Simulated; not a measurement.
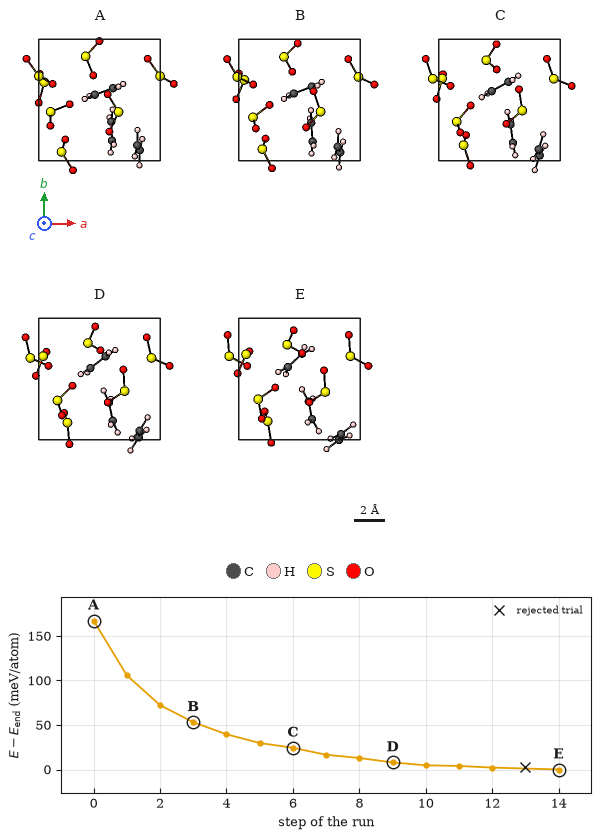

Frames of a relaxation of an amorphous cell of composition H₂CSO₂, marked on the history of the run. Style: ball-and-stick. Shown: the cell of the calculation, along the c axis.

The cell holds 3 C2H4 + 6 SO2. The run prepares the start of a later molecular dynamics calculation, from a guessed geometry.

All numbers below come from DFT PBE-D3(BJ), scalar-relativistic, plane waves, PAW.

Input file:
```yaml
accuracy: low
crystal:
  lattice:
    - [8.203132, 0.0, 0.0]
    - [0.0, 8.203132, 0.0]
    - [0.0, 0.0, 8.203132]
  atoms:
    - { symbol: C, position: [0.4617737, 0.5432773, 0.1774637] }
    - { symbol: C, position: [0.6118132, 0.597494, 0.2095928] }
    - { symbol: H, position: [0.4171193, 0.5316467, 0.053535] }
    - { symbol: H, position: [0.3782522, 0.5085916, 0.273945] }
    - { symbol: H, position: [0.6953347, 0.6321797, 0.1131115] }
    - { symbol: H, position: [0.6564675, 0.6091246, 0.3335215] }
    - { symbol: C, position: [0.8113847, 0.1258571, 0.1344247] }
    - { symbol: C, position: [0.8324767, 0.0860604, -0.021956] }
    - { symbol: H, position: [0.8136766, 0.2516819, 0.1750508] }
    - { symbol: H, position: [0.7910743, 0.03403, 0.2273917] }
    - { symbol: H, position: [0.8527872, 0.1778875, -0.114923] }
    - { symbol: H, position: [0.8301848, -0.0397644, -0.0625821] }
    - { symbol: C, position: [0.597715, 0.3207292, 0.5261811] }
    - { symbol: C, position: [0.6029869, 0.1649762, 0.5730514] }
    - { symbol: H, position: [0.5824015, 0.354654, 0.3992866] }
    - { symbol: H, position: [0.6085248, 0.419861, 0.613035] }
    - { symbol: H, position: [0.5921771, 0.0658444, 0.4861974] }
    - { symbol: H, position: [0.6183004, 0.1310514, 0.6999459] }
    - { symbol: S, position: [0.0968732, 0.401873, 0.8359212] }
    - { symbol: O, position: [0.2539659, 0.4648801, 0.774612] }
    - { symbol: O, position: [0.0945005, 0.2869386, 0.9744538] }
    - { symbol: S, position: [-0.0001209, 0.6966053, 0.4791034] }
    - { symbol: O, position: [-0.1025792, 0.8398682, 0.4418899] }
    - { symbol: O, position: [0.1132714, 0.632932, 0.3546257] }
    - { symbol: S, position: [0.3852093, 0.8596555, 0.8178408] }
    - { symbol: O, position: [0.4994463, 0.9859074, 0.8762975] }
    - { symbol: O, position: [0.4488784, 0.7027314, 0.7567845] }
    - { symbol: S, position: [0.1868797, 0.0711318, 0.4496533] }
    - { symbol: O, position: [0.2174431, 0.1733494, 0.3046559] }
    - { symbol: O, position: [0.281071, -0.0803671, 0.4737965] }
    - { symbol: S, position: [0.0448121, 0.6465009, 0.0823482] }
    - { symbol: O, position: [0.0070888, 0.7158217, -0.0794492] }
    - { symbol: O, position: [-0.0008585, 0.476421, 0.119682] }
    - { symbol: S, position: [0.6573132, 0.4009492, 0.8615005] }
    - { symbol: O, position: [0.5815415, 0.2383829, 0.8769171] }
    - { symbol: O, position: [0.5672433, 0.547141, 0.9155578] }
basis:
  ecutwfc: 420.0
kpoints:
  mp_grid: { grid: [1, 1, 1] }
hamiltonian:
  xc: pbe
  dispersion: d3bj
scf:
  occupations: { method: fermi_dirac, width: 0.05 }
  lower_state_search: "off"
relax:
  f_tol: 0.3
  max_steps: 15
  adjacent_minimum: "off"
```

Run as
```bash
dft run input.yaml --threads 1 --pin off --max-ram 3072MiB --backend cpu --events-out ev --progress --plain --runs-dir out
```

### Describe the path.

The relaxation stopped without meeting its thresholds, so the last structure isn't shown to be converged. It used up its limit of 15 steps. H6 moves most: 1.58 Å along [−2 3 0]. Largest moves by element: H 1.58 Å, O 1.39 Å, C 1.18 Å, S 1.08 Å. The cell stays as it was. Some distances before and after: O24–S31 2.306 → 3.618 Å, S19–S31 2.880 → 3.786 Å, S34–O35 1.477 → 1.454 Å, S19–O20 1.477 → 1.463 Å. Bond angles that change, for instance: O32–S31–O33 119.8° → 116.0°, O35–S34–O36 119.8° → 116.9°. Over 13 accepted moves (14 points after the start) the energy falls by 167 meV per atom. Largest force component: 3 eV/Å at the start, 1 eV/Å at the end. The line search rejected the trial step at point 13 of the run, counted from 0. The run took 57 s on 1 thread of Intel(R) Xeon(R) Platinum 8488C (Sapphire Rapids), on a shared host, peak memory 0.59 GiB. From step 0 to 3: O27 moves most (0.53 Å), energy −114 meV per atom. From step 3 to 6: H6 moves most (0.53 Å), energy −28.7 meV per atom. From step 6 to 9: H6 moves most (0.51 Å), energy −16.4 meV per atom. From step 9 to 14: H9 moves most (0.62 Å), energy −8.0 meV per atom.

```
step  E − E(0), meV/atom  largest force component, eV/Å      note
   0                0.00                         3.0247          
   1              -61.46                         2.0998          
   2              -95.00                         2.0448          
   3             -114.19                         1.8813          
   4             -127.75                         1.7696          
   5             -137.54                         1.4908          
   6             -142.91                         1.9861          
   7             -150.78                         1.0092          
   8             -154.39                         1.5684          
   9             -159.35                         0.7715          
  10             -162.58                         0.4672          
  11             -163.35                         1.4154          
  12             -165.14                         1.1042          
  13             -164.39                         1.9180  rejected
  14             -167.31                         1.0423
```

Limits of the set-up: the program's low-accuracy preset was used; the periodic images lie only 8.2 Å apart, so the values are limited by the cell's size.
